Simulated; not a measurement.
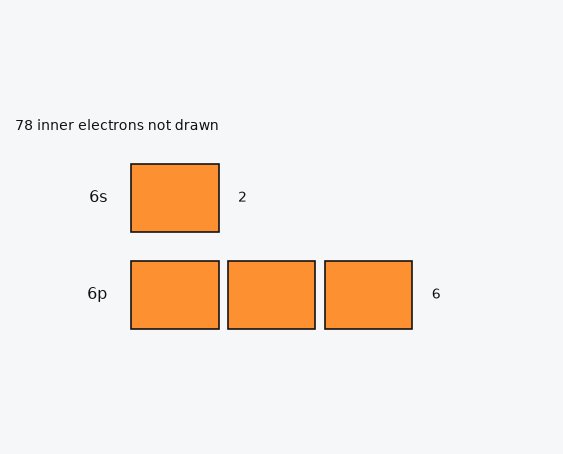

*The outer shells as the input fills them: a box for each of the 2l + 1 orbitals, shaded by the share of the shell that is filled, with the electron count at the right.*

# Atomic calculation for Rn

- system: a free Rn atom in the configuration [Xe] 4f14 5d10 6s2 6p6.
- method: scalar-relativistic Kohn-Sham, PBE, spin-polarised, spherical densities, point nucleus (the in-house radial solver)

Input file:
```
Z 86
configuration [Rn]
relativity scalar-relativistic
functional pbe,pbe
spin polarised
nucleus point
c 137.035999084
mesh_step 0.02
max_iterations 100
```

Energies in input and log are in hartree, lengths in bohr.

Hardware: 1 thread of Arm Neoverse V1, 95 GiB of memory available, shared host.

The run was one of a batch that the task file lists, launched with:
```bash
python <driver script> task.json out
```

Log:
```
1s      1   1.0000       -3625.42471234
2s      1   1.0000        -660.16432162
2p      1   3.0000        -559.52088371
3s      1   1.0000        -161.90495502
3p      1   3.0000        -133.46022383
3d      1   5.0000        -106.27873406
4s      1   1.0000         -38.59891851
4p      1   3.0000         -29.29021346
4d      1   5.0000         -19.08482175
4f      1   7.0000          -7.96223083
5s      1   1.0000          -7.41035163
5p      1   3.0000          -4.69586014
5d      1   5.0000          -1.70024414
6s      1   1.0000          -0.80403295
6p      1   3.0000          -0.28353253
1s      2   1.0000       -3625.42471234
2s      2   1.0000        -660.16432162
2p      2   3.0000        -559.52088371
3s      2   1.0000        -161.90495502
3p      2   3.0000        -133.46022383
3d      2   5.0000        -106.27873406
4s      2   1.0000         -38.59891851
4p      2   3.0000         -29.29021346
4d      2   5.0000         -19.08482175
4f      2   7.0000          -7.96223083
5s      2   1.0000          -7.41035163
5p      2   3.0000          -4.69586014
5d      2   5.0000          -1.70024414
6s      2   1.0000          -0.80403295
6p      2   3.0000          -0.28353253
Etot -23556.59743389059
Ekin 27036.532714790494
Encl -59125.64384288863
Eh 8952.074358685462
Exc -419.56066447791517
err 5.0441989612923414e-09
it 14
```

What the run reported:

```tsv
quantity	value
outcome	converged
total energy	−23556.5974 hartree
kinetic energy	27036.5327 hartree
electron–nucleus energy	−59125.6438 hartree
Hartree energy	8952.0744 hartree
exchange–correlation energy	−419.560664 hartree
radius at density 0.001 e/bohr³	4.57 bohr
SCF iterations	14
```

What is odd here:

A numerical setting was moved from its usual value: mesh step h = 0.02. The program ran to the end, and its total energy equals that of the same run with the usual input (−23556.59743 hartree) within 10⁻⁵ hartree, so the oddity leaves no trace in it.

Of two timed runs behind this, the shorter took 0.16 s of wall time and the longer 0.35 s, on one thread of Arm Neoverse V1. The machines were shared, so the times are rough.
